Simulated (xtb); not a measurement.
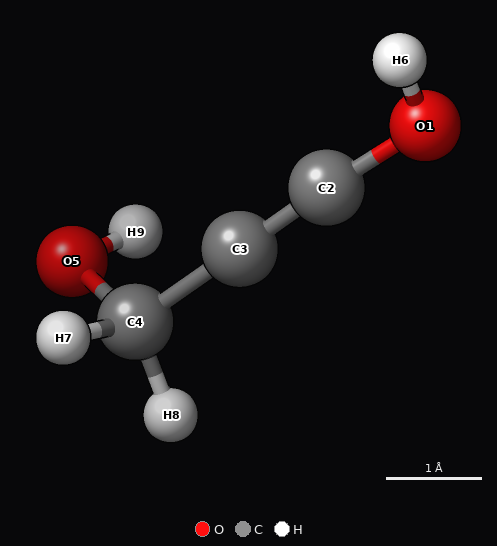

**Figure 1.** The structure (ball-and-stick view, seen at a tilt; atoms are numbered from 1 in the order of the input). Bond lengths as drawn: C–C 1.20 to 1.46 Å, C–H 1.09 to 1.10 Å, C–O 1.30 to 1.41 Å and H–O 0.96 Å.

**Polarizability calculation of C3H4O2**

System: C3H4O2, SMILES OC#CCO.
Method: PTB (xtb 6.7.1 later snapshot).

The geometry comes from this level: PBE0-D4/def2-TZVP.

## Input (start.xyz)
```
9

O      1.380700     2.217400    -0.850100
C      0.833700     1.125300    -0.397500
C      0.340300     0.089800    -0.043000
C     -0.291600    -1.159000     0.359700
O     -1.703500    -1.099200     0.411300
H      1.459700     2.867600    -0.142100
H      0.033500    -1.435800     1.365700
H      0.043400    -1.958300    -0.316000
H     -2.007700    -0.693900    -0.405200
```

## File input.inp
```
$chrg 0
$spin 0
$end
```

Run on 1 thread of Arm Neoverse V2, 24 GiB of memory available, shared host.

Command:
```bash
xtb start.xyz --ptb --input input.inp --alpha --parallel 1 > start.out 2> xtb.err
```

## The program's output
```
* xtb version 6.7.1
   ID    Z sym.   atoms
    1    8 O      1, 5
    2    6 C      2-4
    3    1 H      6-9

           -------------------------------------------------
          |                Calculation Setup                |
           -------------------------------------------------

          program call               : xtb start.xyz --ptb --input input.inp --alpha --parallel 1
          coordinate file            : start.xyz
          omp threads                :                     1

           -------------------------------------------------
          |                      P T B                      |
           -------------------------------------------------

                              @@@ @

          ...................................................
          :                      SETUP                      :
          :.................................................:
          :  # atomic orbitals                  85          :
          :  # shells                           37          :
          :  # electrons                        28          :
          :  # open shells                       0          :
          :  max. iterations                     2          :
          :  Hamiltonian                       PTB          :
          :  PC potential                    false          :
          :  electronic temp.          300.0000000     K    :
          :  -> integral cutoff          0.2500000E+02      :
          :  verbosity level                     2          :
          ...................................................

          --- Calculation progress: ---
              1st iteration...
              2nd iteration...
          --- Two-step SCF done. ---

           -------------------------------------------------
          |                Property Printout                |
           -------------------------------------------------

    * Orbital Energies and Occupations

         #    Occupation            Energy/Eh            Energy/eV
      -------------------------------------------------------------
         1        2.0000           -1.2324799             -33.5375
         2        2.0000           -1.1367554             -30.9327
         3        2.0000           -0.8872802             -24.1441
         4        2.0000           -0.8104402             -22.0532
         5        2.0000           -0.7069978             -19.2384
         6        2.0000           -0.6176783             -16.8079
         7        2.0000           -0.5922289             -16.1154
         8        2.0000           -0.5677102             -15.4482
         9        2.0000           -0.5530851             -15.0502
        10        2.0000           -0.5403007             -14.7023
        11        2.0000           -0.4702709             -12.7967
        12        2.0000           -0.4136619             -11.2563
        13        2.0000           -0.3665009              -9.9730
        14        2.0000           -0.3554414              -9.6721 (HOMO)
        15                          0.1242456               3.3809 (LUMO)
        16                          0.1481120               4.0303
        17                          0.1772528               4.8233
        18                          0.2412546               6.5649
        19                          0.2606727               7.0933
        20                          0.2753747               7.4933
        21                          0.3381592               9.2018
        22                          0.3551625               9.6645
        23                          0.3911207              10.6429
        24                          0.4434784              12.0677
        25                          0.4586319              12.4800
       ...                                ...                  ...
        85                        699.5865817           19036.7199
      -------------------------------------------------------------
                  HL-Gap            0.4796869 Eh           13.0529 eV
             Fermi-level            0.0000000 Eh            0.0000 eV

    * Atomic partial charges (q)     Shell populations (p)
    ------------------------------------------------------------------------------------
      #  sym   q                     1          2          3          4          5
    ------------------------------------------------------------------------------------
      1  O    -0.04000               1.05671    0.33575    3.43268    1.10449    0.11037
      2  C    -0.01702               0.59633    0.23855    2.08192    0.70220    0.39803
      3  C    -0.02079               0.61285    0.26514    2.13585    0.78451    0.22244
      4  C    -0.09763               0.53439    0.25745    2.12376    0.74014    0.44190
      5  O    -0.07578               1.04895    0.35763    3.43512    1.16412    0.06996
      6  H     0.09117               0.53703    0.07065    0.30115
      7  H     0.05717               0.67836    0.13217    0.13229
      8  H     0.05137               0.68167    0.13371    0.13326
      9  H     0.05152               0.55888    0.08757    0.30203
    ------------------------------------------------------------------------------------
      total:   0.00000

Wiberg/Mayer (AO) data.
largest (>0.10) Wiberg bond orders for each atom

 ---------------------------------------------------------------------------
     #   Z sym  total        # sym  WBO       # sym  WBO       # sym  WBO
 ---------------------------------------------------------------------------
     1   8      2.337 --     6      1.098     2      1.090     3      0.120
     2   6      3.843 --     3      2.672     1      1.090
     3   6      3.810 --     2      2.672     4      1.051     1      0.120
     4   6      4.105 --     3      1.051     7      0.999     8      0.995
                             5      0.988
     5   8      2.075 --     9      1.073     4      0.988
     6   1      1.108 --     1      1.098
     7   1      1.009 --     4      0.999
     8   1      1.004 --     4      0.995
     9   1      1.075 --     5      1.073
 ---------------------------------------------------------------------------

Topologies differ in total number of bonds
Writing topology from bond orders to xtbtopo.mol

 --------------------------------------
    Molecular dipole moment (a.u.)
    X        Y        Z
 --------------------------------------
    0.3388   0.6180   0.0020
 --------------------------------------
    Total dipole moment (a.u. / Debye):
    0.7048   1.7913

 --------------------------------------
    Molecular quadrupole tensor: (a.u.)
         X         Y         Z
    X   -3.2295
    Y    0.3758    5.8013
    Z   11.6415    8.9227   -2.5718

 --------------------------------------
    Numerical polarizability tensor: (a.u.)
         X         Y         Z
    X   36.3230   10.7279   -2.7774
    Y   10.7279   49.7006   -6.6821
    Z   -2.7774   -6.6821   31.7623
 --------------------------------------
    Total isotropic dipole polarizability (a.u. / Å³):
   39.2620   5.8180

------------------------------------------------------------------------
------------------------------------------------------------------------
 total:
 *  cpu-time:     0 d,  0 h,  0 min,  0.026 sec
 * ratio c/w:     1.000 speedup
 SCF:
 *  cpu-time:     0 d,  0 h,  0 min,  0.025 sec
 * ratio c/w:     1.000 speedup
```

## Standard error
```
normal termination of xtb
```

## Summary

```json
{"quantity": "outcome", "value": "converged"}
{"quantity": "electrons treated", "value": "28"}
{"quantity": "HOMO", "value": "−9.67 eV"}
{"quantity": "LUMO", "value": "3.38 eV"}
{"quantity": "dipole moment", "value": "1.79 D"}
{"quantity": "peak memory", "value": "0.073 GiB"}
```
